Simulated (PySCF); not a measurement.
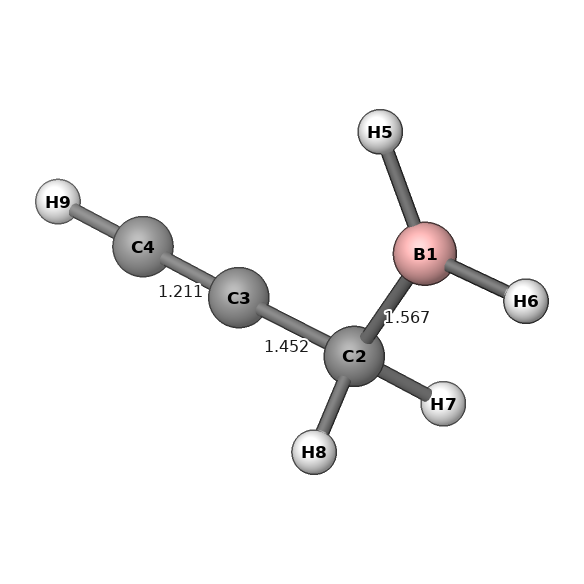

The numbers beside the sticks are distances in Å. Sticks don't show bond order. Computed geometry: PBE0-D3(BJ)/def2-SVP optimisation. No frequency run is at hand to confirm it as a minimum.

Q: Which of the marked bonds are single, double, triple or aromatic?

A: B1–C2 single; C2–C3 single; C3–C4 triple.

Q: Give the structure as SMILES.

A: BCC#C

Time and hardware: the PBE0-D3(BJ)/def2-SVP geometry optimisation behind this took 17 s of wall time on one thread of Intel Xeon Platinum 8488C. Shared host.
